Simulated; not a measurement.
**Run report: Ge2H6, molecular dynamics (part 2 of 3)**

The same run, continued: Ge2H6; RKS LDA/def2-SVP. It belongs to a series of runs on one base structure; here: dynamics from the start.

Geometry of the input (Å):
```
Ge -0.0015  -0.0028  -0.0010
H  0.5616  -0.2472  1.4166
H  1.1715  0.3627  -0.9372
H  -0.9744  1.1958  0.0567
Ge -1.1290  -1.9561  -0.7984
H  -2.2938  -2.3288  0.1452
H  -1.7034  -1.7087  -2.2110
H  -0.1526  -3.1511  -0.8673
```

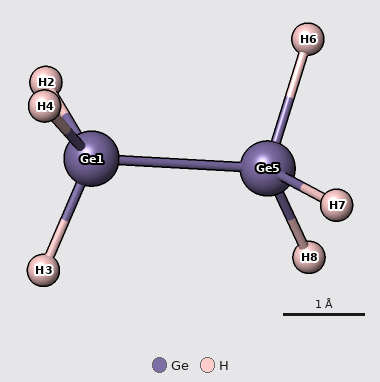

Figure 1. The geometry at step 178 of the log (ball-and-stick view, seen at a tilt; atoms are numbered from 1 in the order of the input).

## Log, continued
```
md step   112: t =    28.00 fs  T =   413.7 K  F+E_penalty+E_count = -112944.70127370 eV  E_kin = 0.320886 eV  conserved = -112944.38038799 eV  (25 SCF iters)
md step   113: t =    28.25 fs  T =   430.4 K  F+E_penalty+E_count = -112944.71422140 eV  E_kin = 0.333826 eV  conserved = -112944.38039530 eV  (25 SCF iters)
md step   114: t =    28.50 fs  T =   455.4 K  F+E_penalty+E_count = -112944.73359591 eV  E_kin = 0.353185 eV  conserved = -112944.38041113 eV  (25 SCF iters)
md step   115: t =    28.75 fs  T =   488.3 K  F+E_penalty+E_count = -112944.75913876 eV  E_kin = 0.378705 eV  conserved = -112944.38043375 eV  (25 SCF iters)
md step   116: t =    29.00 fs  T =   528.7 K  F+E_penalty+E_count = -112944.79047391 eV  E_kin = 0.410009 eV  conserved = -112944.38046523 eV  (25 SCF iters)
md step   117: t =    29.25 fs  T =   575.8 K  F+E_penalty+E_count = -112944.82709963 eV  E_kin = 0.446595 eV  conserved = -112944.38050460 eV  (23 SCF iters)
md step   118: t =    29.50 fs  T =   629.0 K  F+E_penalty+E_count = -112944.86839277 eV  E_kin = 0.487841 eV  conserved = -112944.38055180 eV  (23 SCF iters)
md step   119: t =    29.75 fs  T =   687.2 K  F+E_penalty+E_count = -112944.91360960 eV  E_kin = 0.533003 eV  conserved = -112944.38060633 eV  (23 SCF iters)
md step   120: t =    30.00 fs  T =   749.4 K  F+E_penalty+E_count = -112944.96189138 eV  E_kin = 0.581223 eV  conserved = -112944.38066842 eV  (23 SCF iters)
md step   121: t =    30.25 fs  T =   814.3 K  F+E_penalty+E_count = -112945.01226943 eV  E_kin = 0.631532 eV  conserved = -112944.38073727 eV  (23 SCF iters)
md step   122: t =    30.50 fs  T =   880.5 K  F+E_penalty+E_count = -112945.06367575 eV  E_kin = 0.682864 eV  conserved = -112944.38081213 eV  (23 SCF iters)
md step   123: t =    30.75 fs  T =   946.5 K  F+E_penalty+E_count = -112945.11495621 eV  E_kin = 0.734064 eV  conserved = -112944.38089243 eV  (23 SCF iters)
md step   124: t =    31.00 fs  T =  1010.8 K  F+E_penalty+E_count = -112945.16488604 eV  E_kin = 0.783910 eV  conserved = -112944.38097636 eV  (23 SCF iters)
md step   125: t =    31.25 fs  T =  1071.7 K  F+E_penalty+E_count = -112945.21219275 eV  E_kin = 0.831131 eV  conserved = -112944.38106215 eV  (23 SCF iters)
md step   126: t =    31.50 fs  T =  1127.5 K  F+E_penalty+E_count = -112945.25558503 eV  E_kin = 0.874436 eV  conserved = -112944.38114899 eV  (24 SCF iters)
md step   127: t =    31.75 fs  T =  1176.6 K  F+E_penalty+E_count = -112945.29378390 eV  E_kin = 0.912550 eV  conserved = -112944.38123367 eV  (23 SCF iters)
md step   128: t =    32.00 fs  T =  1217.5 K  F+E_penalty+E_count = -112945.32556693 eV  E_kin = 0.944254 eV  conserved = -112944.38131281 eV  (23 SCF iters)
md step   129: t =    32.25 fs  T =  1248.7 K  F+E_penalty+E_count = -112945.34981808 eV  E_kin = 0.968436 eV  conserved = -112944.38138184 eV  (23 SCF iters)
md step   130: t =    32.50 fs  T =  1269.0 K  F+E_penalty+E_count = -112945.36559040 eV  E_kin = 0.984152 eV  conserved = -112944.38143819 eV  (22 SCF iters)
md step   131: t =    32.75 fs  T =  1277.4 K  F+E_penalty+E_count = -112945.37216805 eV  E_kin = 0.990692 eV  conserved = -112944.38147641 eV  (23 SCF iters)
md step   132: t =    33.00 fs  T =  1273.5 K  F+E_penalty+E_count = -112945.36914040 eV  E_kin = 0.987649 eV  conserved = -112944.38149104 eV  (23 SCF iters)
md step   133: t =    33.25 fs  T =  1257.2 K  F+E_penalty+E_count = -112945.35647545 eV  E_kin = 0.974997 eV  conserved = -112944.38147805 eV  (22 SCF iters)
md step   134: t =    33.50 fs  T =  1229.0 K  F+E_penalty+E_count = -112945.33458380 eV  E_kin = 0.953150 eV  conserved = -112944.38143368 eV  (23 SCF iters)
md step   135: t =    33.75 fs  T =  1190.1 K  F+E_penalty+E_count = -112945.30437099 eV  E_kin = 0.923014 eV  conserved = -112944.38135657 eV  (22 SCF iters)
md step   136: t =    34.00 fs  T =  1142.4 K  F+E_penalty+E_count = -112945.26726004 eV  E_kin = 0.886015 eV  conserved = -112944.38124539 eV  (23 SCF iters)
md step   137: t =    34.25 fs  T =  1088.4 K  F+E_penalty+E_count = -112945.22518686 eV  E_kin = 0.844082 eV  conserved = -112944.38110458 eV  (23 SCF iters)
md step   138: t =    34.50 fs  T =  1031.0 K  F+E_penalty+E_count = -112945.18054018 eV  E_kin = 0.799601 eV  conserved = -112944.38093939 eV  (22 SCF iters)
md step   139: t =    34.75 fs  T =   973.9 K  F+E_penalty+E_count = -112945.13606030 eV  E_kin = 0.755300 eV  conserved = -112944.38076033 eV  (22 SCF iters)
md step   140: t =    35.00 fs  T =   920.8 K  F+E_penalty+E_count = -112945.09467956 eV  E_kin = 0.714100 eV  conserved = -112944.38057944 eV  (23 SCF iters)
md step   141: t =    35.25 fs  T =   875.4 K  F+E_penalty+E_count = -112945.05932514 eV  E_kin = 0.678913 eV  conserved = -112944.38041177 eV  (22 SCF iters)
md step   142: t =    35.50 fs  T =   841.2 K  F+E_penalty+E_count = -112945.03269064 eV  E_kin = 0.652418 eV  conserved = -112944.38027269 eV  (23 SCF iters)
md step   143: t =    35.75 fs  T =   821.1 K  F+E_penalty+E_count = -112945.01700371 eV  E_kin = 0.636828 eV  conserved = -112944.38017544 eV  (23 SCF iters)
md step   144: t =    36.00 fs  T =   817.1 K  F+E_penalty+E_count = -112945.01381861 eV  E_kin = 0.633688 eV  conserved = -112944.38013028 eV  (23 SCF iters)
md step   145: t =    36.25 fs  T =   830.0 K  F+E_penalty+E_count = -112945.02385878 eV  E_kin = 0.643716 eV  conserved = -112944.38014255 eV  (22 SCF iters)
md step   146: t =    36.50 fs  T =   859.7 K  F+E_penalty+E_count = -112945.04693500 eV  E_kin = 0.666723 eV  conserved = -112944.38021179 eV  (23 SCF iters)
md step   147: t =    36.75 fs  T =   904.7 K  F+E_penalty+E_count = -112945.08195239 eV  E_kin = 0.701621 eV  conserved = -112944.38033162 eV  (23 SCF iters)
md step   148: t =    37.00 fs  T =   962.6 K  F+E_penalty+E_count = -112945.12700749 eV  E_kin = 0.746517 eV  conserved = -112944.38049069 eV  (23 SCF iters)
md step   149: t =    37.25 fs  T =  1030.1 K  F+E_penalty+E_count = -112945.17956207 eV  E_kin = 0.798888 eV  conserved = -112944.38067393 eV  (23 SCF iters)
md step   150: t =    37.50 fs  T =  1103.5 K  F+E_penalty+E_count = -112945.23667136 eV  E_kin = 0.855806 eV  conserved = -112944.38086559 eV  (23 SCF iters)
md step   151: t =    37.75 fs  T =  1178.7 K  F+E_penalty+E_count = -112945.29523189 eV  E_kin = 0.914182 eV  conserved = -112944.38104945 eV  (23 SCF iters)
md step   152: t =    38.00 fs  T =  1252.0 K  F+E_penalty+E_count = -112945.35222534 eV  E_kin = 0.971012 eV  conserved = -112944.38121340 eV  (23 SCF iters)
md step   153: t =    38.25 fs  T =  1319.8 K  F+E_penalty+E_count = -112945.40492106 eV  E_kin = 1.023574 eV  conserved = -112944.38134731 eV  (22 SCF iters)
md step   154: t =    38.50 fs  T =  1379.1 K  F+E_penalty+E_count = -112945.45103155 eV  E_kin = 1.069586 eV  conserved = -112944.38144541 eV  (23 SCF iters)
md step   155: t =    38.75 fs  T =  1427.7 K  F+E_penalty+E_count = -112945.48880521 eV  E_kin = 1.107299 eV  conserved = -112944.38150609 eV  (22 SCF iters)
md step   156: t =    39.00 fs  T =  1464.1 K  F+E_penalty+E_count = -112945.51706131 eV  E_kin = 1.135530 eV  conserved = -112944.38153137 eV  (22 SCF iters)
md step   157: t =    39.25 fs  T =  1487.5 K  F+E_penalty+E_count = -112945.53517488 eV  E_kin = 1.153650 eV  conserved = -112944.38152493 eV  (22 SCF iters)
md step   158: t =    39.50 fs  T =  1497.7 K  F+E_penalty+E_count = -112945.54302681 eV  E_kin = 1.161535 eV  conserved = -112944.38149175 eV  (23 SCF iters)
md step   159: t =    39.75 fs  T =  1495.0 K  F+E_penalty+E_count = -112945.54092935 eV  E_kin = 1.159492 eV  conserved = -112944.38143685 eV  (23 SCF iters)
md step   160: t =    40.00 fs  T =  1480.4 K  F+E_penalty+E_count = -112945.52954392 eV  E_kin = 1.148176 eV  conserved = -112944.38136765 eV  (23 SCF iters)
md step   161: t =    40.25 fs  T =  1455.1 K  F+E_penalty+E_count = -112945.50978894 eV  E_kin = 1.128502 eV  conserved = -112944.38128709 eV  (22 SCF iters)
md step   162: t =    40.50 fs  T =  1420.3 K  F+E_penalty+E_count = -112945.48276771 eV  E_kin = 1.101566 eV  conserved = -112944.38120160 eV  (23 SCF iters)
md step   163: t =    40.75 fs  T =  1377.8 K  F+E_penalty+E_count = -112945.44969241 eV  E_kin = 1.068577 eV  conserved = -112944.38111532 eV  (23 SCF iters)
md step   164: t =    41.00 fs  T =  1329.1 K  F+E_penalty+E_count = -112945.41182501 eV  E_kin = 1.030796 eV  conserved = -112944.38102876 eV  (23 SCF iters)
md step   165: t =    41.25 fs  T =  1275.8 K  F+E_penalty+E_count = -112945.37043839 eV  E_kin = 0.989492 eV  conserved = -112944.38094639 eV  (24 SCF iters)
md step   166: t =    41.50 fs  T =  1219.6 K  F+E_penalty+E_count = -112945.32677178 eV  E_kin = 0.945904 eV  conserved = -112944.38086738 eV  (24 SCF iters)
md step   167: t =    41.75 fs  T =  1162.0 K  F+E_penalty+E_count = -112945.28201390 eV  E_kin = 0.901220 eV  conserved = -112944.38079416 eV  (24 SCF iters)
md step   168: t =    42.00 fs  T =  1104.4 K  F+E_penalty+E_count = -112945.23727960 eV  E_kin = 0.856553 eV  conserved = -112944.38072690 eV  (24 SCF iters)
md step   169: t =    42.25 fs  T =  1048.2 K  F+E_penalty+E_count = -112945.19360054 eV  E_kin = 0.812934 eV  conserved = -112944.38066616 eV  (24 SCF iters)
md step   170: t =    42.50 fs  T =   994.5 K  F+E_penalty+E_count = -112945.15191631 eV  E_kin = 0.771304 eV  conserved = -112944.38061185 eV  (24 SCF iters)
md step   171: t =    42.75 fs  T =   944.5 K  F+E_penalty+E_count = -112945.11307039 eV  E_kin = 0.732506 eV  conserved = -112944.38056428 eV  (24 SCF iters)
md step   172: t =    43.00 fs  T =   899.1 K  F+E_penalty+E_count = -112945.07780599 eV  E_kin = 0.697283 eV  conserved = -112944.38052343 eV  (24 SCF iters)
md step   173: t =    43.25 fs  T =   859.1 K  F+E_penalty+E_count = -112945.04676433 eV  E_kin = 0.666275 eV  conserved = -112944.38048955 eV  (24 SCF iters)
md step   174: t =    43.50 fs  T =   825.2 K  F+E_penalty+E_count = -112945.02048181 eV  E_kin = 0.640020 eV  conserved = -112944.38046226 eV  (24 SCF iters)
md step   175: t =    43.75 fs  T =   798.1 K  F+E_penalty+E_count = -112944.99938973 eV  E_kin = 0.618948 eV  conserved = -112944.38044200 eV  (24 SCF iters)
md step   176: t =    44.00 fs  T =   778.0 K  F+E_penalty+E_count = -112944.98381103 eV  E_kin = 0.603383 eV  conserved = -112944.38042816 eV  (24 SCF iters)
md step   177: t =    44.25 fs  T =   765.3 K  F+E_penalty+E_count = -112944.97396127 eV  E_kin = 0.593540 eV  conserved = -112944.38042122 eV  (24 SCF iters)
md step   178: t =    44.50 fs  T =   760.1 K  F+E_penalty+E_count = -112944.96994640 eV  E_kin = 0.589525 eV  conserved = -112944.38042134 eV  (24 SCF iters)
md step   179: t =    44.75 fs  T =   762.5 K  F+E_penalty+E_count = -112944.97176248 eV  E_kin = 0.591334 eV  conserved = -112944.38042830 eV  (24 SCF iters)
md step   180: t =    45.00 fs  T =   772.2 K  F+E_penalty+E_count = -112944.97929673 eV  E_kin = 0.598855 eV  conserved = -112944.38044210 eV  (24 SCF iters)
md step   181: t =    45.25 fs  T =   788.9 K  F+E_penalty+E_count = -112944.99232804 eV  E_kin = 0.611866 eV  conserved = -112944.38046234 eV  (24 SCF iters)
md step   182: t =    45.50 fs  T =   812.4 K  F+E_penalty+E_count = -112945.01052988 eV  E_kin = 0.630040 eV  conserved = -112944.38048939 eV  (24 SCF iters)
md step   183: t =    45.75 fs  T =   841.9 K  F+E_penalty+E_count = -112945.03347094 eV  E_kin = 0.652948 eV  conserved = -112944.38052266 eV  (24 SCF iters)
md step   184: t =    46.00 fs  T =   876.9 K  F+E_penalty+E_count = -112945.06061972 eV  E_kin = 0.680057 eV  conserved = -112944.38056230 eV  (24 SCF iters)
md step   185: t =    46.25 fs  T =   916.4 K  F+E_penalty+E_count = -112945.09134596 eV  E_kin = 0.710739 eV  conserved = -112944.38060745 eV  (24 SCF iters)
md step   186: t =    46.50 fs  T =   959.7 K  F+E_penalty+E_count = -112945.12492732 eV  E_kin = 0.744268 eV  conserved = -112944.38065918 eV  (24 SCF iters)
md step   187: t =    46.75 fs  T =  1005.5 K  F+E_penalty+E_count = -112945.16055012 eV  E_kin = 0.779833 eV  conserved = -112944.38071707 eV  (24 SCF iters)
md step   188: t =    47.00 fs  T =  1052.8 K  F+E_penalty+E_count = -112945.19731565 eV  E_kin = 0.816535 eV  conserved = -112944.38078048 eV  (24 SCF iters)
md step   189: t =    47.25 fs  T =  1100.4 K  F+E_penalty+E_count = -112945.23424737 eV  E_kin = 0.853398 eV  conserved = -112944.38084945 eV  (24 SCF iters)
md step   190: t =    47.50 fs  T =  1146.8 K  F+E_penalty+E_count = -112945.27029718 eV  E_kin = 0.889375 eV  conserved = -112944.38092229 eV  (24 SCF iters)
md step   191: t =    47.75 fs  T =  1190.6 K  F+E_penalty+E_count = -112945.30436058 eV  E_kin = 0.923362 eV  conserved = -112944.38099897 eV  (24 SCF iters)
md step   192: t =    48.00 fs  T =  1230.4 K  F+E_penalty+E_count = -112945.33529032 eV  E_kin = 0.954212 eV  conserved = -112944.38107816 eV  (22 SCF iters)
md step   193: t =    48.25 fs  T =  1264.6 K  F+E_penalty+E_count = -112945.36191988 eV  E_kin = 0.980762 eV  conserved = -112944.38115806 eV  (23 SCF iters)
md step   194: t =    48.50 fs  T =  1291.8 K  F+E_penalty+E_count = -112945.38309231 eV  E_kin = 1.001858 eV  conserved = -112944.38123453 eV  (22 SCF iters)
md step   195: t =    48.75 fs  T =  1310.5 K  F+E_penalty+E_count = -112945.39770819 eV  E_kin = 1.016400 eV  conserved = -112944.38130778 eV  (23 SCF iters)
md step   196: t =    49.00 fs  T =  1319.6 K  F+E_penalty+E_count = -112945.40476671 eV  E_kin = 1.023395 eV  conserved = -112944.38137182 eV  (23 SCF iters)
md step   197: t =    49.25 fs  T =  1317.8 K  F+E_penalty+E_count = -112945.40343554 eV  E_kin = 1.022013 eV  conserved = -112944.38142209 eV  (23 SCF iters)
md step   198: t =    49.50 fs  T =  1304.4 K  F+E_penalty+E_count = -112945.39312203 eV  E_kin = 1.011669 eV  conserved = -112944.38145332 eV  (23 SCF iters)
md step   199: t =    49.75 fs  T =  1279.2 K  F+E_penalty+E_count = -112945.37355386 eV  E_kin = 0.992094 eV  conserved = -112944.38145975 eV  (23 SCF iters)
md step   200: t =    50.00 fs  T =  1242.2 K  F+E_penalty+E_count = -112945.34486269 eV  E_kin = 0.963427 eV  conserved = -112944.38143609 eV  (23 SCF iters)
md step   201: t =    50.25 fs  T =  1194.3 K  F+E_penalty+E_count = -112945.30766172 eV  E_kin = 0.926284 eV  conserved = -112944.38137787 eV  (23 SCF iters)
md step   202: t =    50.50 fs  T =  1137.0 K  F+E_penalty+E_count = -112945.26310699 eV  E_kin = 0.881824 eV  conserved = -112944.38128276 eV  (23 SCF iters)
md step   203: t =    50.75 fs  T =  1072.5 K  F+E_penalty+E_count = -112945.21292688 eV  E_kin = 0.831776 eV  conserved = -112944.38115117 eV  (23 SCF iters)
md step   204: t =    51.00 fs  T =  1003.7 K  F+E_penalty+E_count = -112945.15940649 eV  E_kin = 0.778420 eV  conserved = -112944.38098677 eV  (23 SCF iters)
md step   205: t =    51.25 fs  T =   934.2 K  F+E_penalty+E_count = -112945.10531594 eV  E_kin = 0.724518 eV  conserved = -112944.38079780 eV  (23 SCF iters)
md step   206: t =    51.50 fs  T =   868.0 K  F+E_penalty+E_count = -112945.05377352 eV  E_kin = 0.673176 eV  conserved = -112944.38059744 eV  (23 SCF iters)
md step   207: t =    51.75 fs  T =   809.3 K  F+E_penalty+E_count = -112945.00804342 eV  E_kin = 0.627642 eV  conserved = -112944.38040167 eV  (23 SCF iters)
md step   208: t =    52.00 fs  T =   762.1 K  F+E_penalty+E_count = -112944.97128397 eV  E_kin = 0.591055 eV  conserved = -112944.38022863 eV  (23 SCF iters)
md step   209: t =    52.25 fs  T =   730.0 K  F+E_penalty+E_count = -112944.94626777 eV  E_kin = 0.566172 eV  conserved = -112944.38009603 eV  (23 SCF iters)
md step   210: t =    52.50 fs  T =   715.7 K  F+E_penalty+E_count = -112944.93510957 eV  E_kin = 0.555091 eV  conserved = -112944.38001857 eV  (24 SCF iters)
md step   211: t =    52.75 fs  T =   720.8 K  F+E_penalty+E_count = -112944.93904104 eV  E_kin = 0.559036 eV  conserved = -112944.38000534 eV  (23 SCF iters)
md step   212: t =    53.00 fs  T =   745.5 K  F+E_penalty+E_count = -112944.95826956 eV  E_kin = 0.578210 eV  conserved = -112944.38005914 eV  (23 SCF iters)
md step   213: t =    53.25 fs  T =   788.8 K  F+E_penalty+E_count = -112944.99194246 eV  E_kin = 0.611768 eV  conserved = -112944.38017442 eV  (24 SCF iters)
md step   214: t =    53.50 fs  T =   848.3 K  F+E_penalty+E_count = -112945.03822856 eV  E_kin = 0.657889 eV  conserved = -112944.38033909 eV  (23 SCF iters)
md step   215: t =    53.75 fs  T =   920.6 K  F+E_penalty+E_count = -112945.09450135 eV  E_kin = 0.713965 eV  conserved = -112944.38053654 eV  (23 SCF iters)
md step   216: t =    54.00 fs  T =  1001.7 K  F+E_penalty+E_count = -112945.15759507 eV  E_kin = 0.776847 eV  conserved = -112944.38074791 eV  (23 SCF iters)
md step   217: t =    54.25 fs  T =  1087.1 K  F+E_penalty+E_count = -112945.22409521 eV  E_kin = 0.843141 eV  conserved = -112944.38095458 eV  (23 SCF iters)
md step   218: t =    54.50 fs  T =  1172.7 K  F+E_penalty+E_count = -112945.29062415 eV  E_kin = 0.909483 eV  conserved = -112944.38114104 eV  (23 SCF iters)
md step   219: t =    54.75 fs  T =  1254.3 K  F+E_penalty+E_count = -112945.35408559 eV  E_kin = 0.972790 eV  conserved = -112944.38129522 eV  (23 SCF iters)
md step   220: t =    55.00 fs  T =  1328.6 K  F+E_penalty+E_count = -112945.41185069 eV  E_kin = 1.030439 eV  conserved = -112944.38141138 eV  (23 SCF iters)
md step   221: t =    55.25 fs  T =  1393.0 K  F+E_penalty+E_count = -112945.46186808 eV  E_kin = 1.080382 eV  conserved = -112944.38148630 eV  (23 SCF iters)
md step   222: t =    55.50 fs  T =  1445.7 K  F+E_penalty+E_count = -112945.50271304 eV  E_kin = 1.121191 eV  conserved = -112944.38152201 eV  (23 SCF iters)
md step   223: t =    55.75 fs  T =  1485.4 K  F+E_penalty+E_count = -112945.53357332 eV  E_kin = 1.152051 eV  conserved = -112944.38152209 eV  (23 SCF iters)
md step   224: t =    56.00 fs  T =  1512.1 K  F+E_penalty+E_count = -112945.55419690 eV  E_kin = 1.172704 eV  conserved = -112944.38149251 eV  (23 SCF iters)
md step   225: t =    56.25 fs  T =  1525.8 K  F+E_penalty+E_count = -112945.56480972 eV  E_kin = 1.183370 eV  conserved = -112944.38143983 eV  (23 SCF iters)
md step   226: t =    56.50 fs  T =  1527.5 K  F+E_penalty+E_count = -112945.56602134 eV  E_kin = 1.184651 eV  conserved = -112944.38137011 eV  (23 SCF iters)
md step   227: t =    56.75 fs  T =  1518.2 K  F+E_penalty+E_count = -112945.55872999 eV  E_kin = 1.177441 eV  conserved = -112944.38128885 eV  (23 SCF iters)
md step   228: t =    57.00 fs  T =  1499.3 K  F+E_penalty+E_count = -112945.54403515 eV  E_kin = 1.162833 eV  conserved = -112944.38120233 eV  (23 SCF iters)
md step   229: t =    57.25 fs  T =  1472.5 K  F+E_penalty+E_count = -112945.52315599 eV  E_kin = 1.142042 eV  conserved = -112944.38111415 eV  (23 SCF iters)
md step   230: t =    57.50 fs  T =  1439.4 K  F+E_penalty+E_count = -112945.49736724 eV  E_kin = 1.116341 eV  conserved = -112944.38102626 eV  (23 SCF iters)
md step   231: t =    57.75 fs  T =  1401.6 K  F+E_penalty+E_count = -112945.46794949 eV  E_kin = 1.087007 eV  conserved = -112944.38094201 eV  (24 SCF iters)
md step   232: t =    58.00 fs  T =  1360.7 K  F+E_penalty+E_count = -112945.43614600 eV  E_kin = 1.055283 eV  conserved = -112944.38086321 eV  (24 SCF iters)
md step   233: t =    58.25 fs  T =  1318.2 K  F+E_penalty+E_count = -112945.40313397 eV  E_kin = 1.022343 eV  conserved = -112944.38079060 eV  (24 SCF iters)
md step   234: t =    58.50 fs  T =  1275.6 K  F+E_penalty+E_count = -112945.37000636 eV  E_kin = 0.989280 eV  conserved = -112944.38072604 eV  (24 SCF iters)
md step   235: t =    58.75 fs  T =  1234.1 K  F+E_penalty+E_count = -112945.33775397 eV  E_kin = 0.957086 eV  conserved = -112944.38066797 eV  (24 SCF iters)
md step   236: t =    59.00 fs  T =  1194.8 K  F+E_penalty+E_count = -112945.30726363 eV  E_kin = 0.926646 eV  conserved = -112944.38061778 eV  (24 SCF iters)
md step   237: t =    59.25 fs  T =  1158.8 K  F+E_penalty+E_count = -112945.27930898 eV  E_kin = 0.898734 eV  conserved = -112944.38057505 eV  (24 SCF iters)
md step   238: t =    59.50 fs  T =  1126.9 K  F+E_penalty+E_count = -112945.25455147 eV  E_kin = 0.874011 eV  conserved = -112944.38054016 eV  (24 SCF iters)
md step   239: t =    59.75 fs  T =  1099.9 K  F+E_penalty+E_count = -112945.23353853 eV  E_kin = 0.853026 eV  conserved = -112944.38051226 eV  (24 SCF iters)
md step   240: t =    60.00 fs  T =  1078.2 K  F+E_penalty+E_count = -112945.21670746 eV  E_kin = 0.836216 eV  conserved = -112944.38049166 eV  (24 SCF iters)
md step   241: t =    60.25 fs  T =  1062.3 K  F+E_penalty+E_count = -112945.20438577 eV  E_kin = 0.823908 eV  conserved = -112944.38047787 eV  (24 SCF iters)
md step   242: t =    60.50 fs  T =  1052.6 K  F+E_penalty+E_count = -112945.19679502 eV  E_kin = 0.816324 eV  conserved = -112944.38047056 eV  (24 SCF iters)
md step   243: t =    60.75 fs  T =  1049.0 K  F+E_penalty+E_count = -112945.19405397 eV  E_kin = 0.813584 eV  conserved = -112944.38046963 eV  (24 SCF iters)
```

Run time: the LDA/def2-SVP dynamics run behind this (8 atoms in its input) took 3.4 min (wall time) on 2 threads of AMD EPYC 7R43 (Zen 3), with a peak memory of 0.16 GiB. Command: `dft run input.yaml --threads 2 --pin off --max-ram 3072MiB --backend cpu --events-out ev --progress --plain --runs-dir out`. The host was shared, so the time is rough. The program was a development build.
